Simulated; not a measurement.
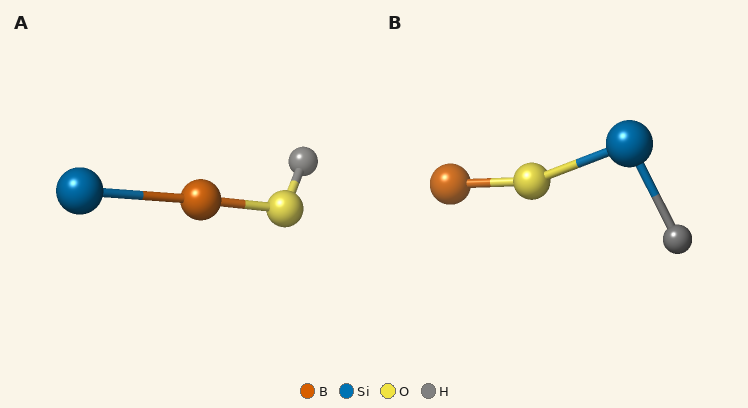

2 stationary structures of one formula. Geometries: PBE0-D4/def2-TZVP. Electronic energies: PBE0-D4/def2-TZVPP, without zero-point energy. No frequency run is at hand to confirm each as a minimum.

Which structure is the most stable?

B is lowest (Cs); A lies 0.851 eV above it.

Give E(B) − E(A) in eV at these levels too: RHF-CCSD(T) (frozen core)/def2-TZVPP; B3LYP-D4/def2-TZVPP; PBE0-D4/def2-TZVPP; r2SCAN-D4/def2-TZVPP; PBE-D4/def2-TZVPP; PBE0-D4/def2-TZVP; ωB97M-V/def2-TZVPP.

```
                               level  E(B) − E(A) (eV)
RHF-CCSD(T) (frozen core)/def2-TZVPP            −1.085
                 B3LYP-D4/def2-TZVPP            −1.070
                  PBE0-D4/def2-TZVPP            −0.851
                r2SCAN-D4/def2-TZVPP            −0.896
                   PBE-D4/def2-TZVPP            −0.754
                   PBE0-D4/def2-TZVP            −0.887
                  ωB97M-V/def2-TZVPP            −1.194
```

Timing: 14 timed runs behind this (inputs of 4 atoms) needed 0.95 to 15 s of wall time each (median 2.5 s), on 2 threads of Arm Neoverse V2. The hosts were shared with other jobs. The program was a development build.
